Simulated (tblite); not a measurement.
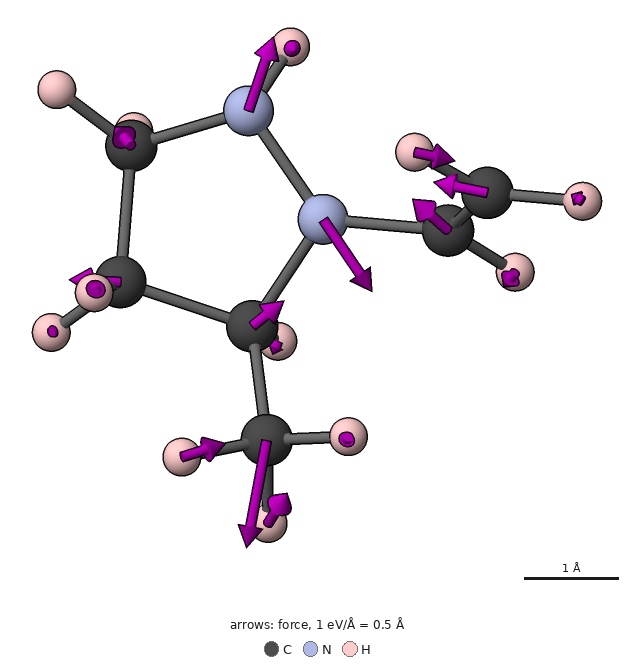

Starting geometry of C$_{6}$H$_{12}$N$_{2}$ with the computed forces as purple arrows. A ball-and-stick model, seen at a tilt.

Theory: tblite, GFN2-xTB geometry optimisation, gas phase. 

Question: What follows when this structure is relaxed?

Answer: It isn't relaxed: the largest force vector, on a C atom, is 2.37 eV/Å. The final displacements have little in common with the starting forces (cosine between the two patterns 0.07). Over 190 geometry steps the energy falls by 93.4 kJ/mol. The atom that moves furthest after the best rigid fit is an H atom (2.37 Å). By element the largest moves are H 2.37 Å, N 1.41 Å, C 1.33 Å. Among the contacts that change: C–C 1.499 → 1.551 Å, C–H 1.129 → 1.087 Å, C–C 1.496 → 1.525 Å, C–N 1.410 → 1.382 Å. Among the angles between lasting bonds that change: C–C–H 115.2° → 123.6°, C–N–N 128.3° → 120.3°, N–C–H 118.6° → 112.3°. Among other motions, torsion angles change about C–C by about 45°.

The GFN2-xTB geometry optimisation behind this (20 atoms in its input) took 1.3 s on one thread of Arm Neoverse V1, with a peak memory of 0.18 GiB. The host was shared, so the time is rough.
